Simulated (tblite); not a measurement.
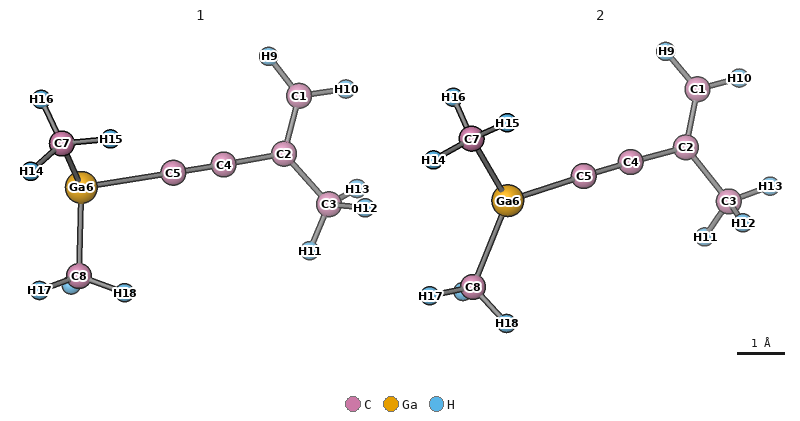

Two geometries of C7H11Ga, drawn at one scale. One is the start of a relaxation, the other its converged end. The picture is a ball-and-stick view, seen at a tilt.

Level of theory: GFN2-xTB geometry optimisation, gas phase in tblite 0.8.0. 

Which one is relaxed?

Structure 2 is the relaxed one. The energy falls by 30.0 kcal/mol in 112 geometry steps. The atom that moves furthest after the best rigid fit is an H atom (0.77 Å). By element the largest moves are H 0.77 Å, Ga 0.73 Å, C 0.34 Å. Among the contacts that change: C–Ga 2.172 → 1.973 Å, C–Ga 1.899 → 2.035 Å, C–Ga 2.095 → 2.035 Å, C–H 1.137 → 1.088 Å. Among the angles between lasting bonds that change: C–Ga–C 98.6° → 116.1°, Ga–C–H 99.4° → 111.2°, Ga–C–H 102.4° → 111.0°. Among other motions, groups turn about C–C by about 35°.

Time and hardware: the GFN2-xTB geometry optimisation behind this (19 atoms in its input) needed 0.71 s (wall time) on one thread of Arm Neoverse V2, with a peak memory of 0.18 GiB. The host was shared, so the time is rough.
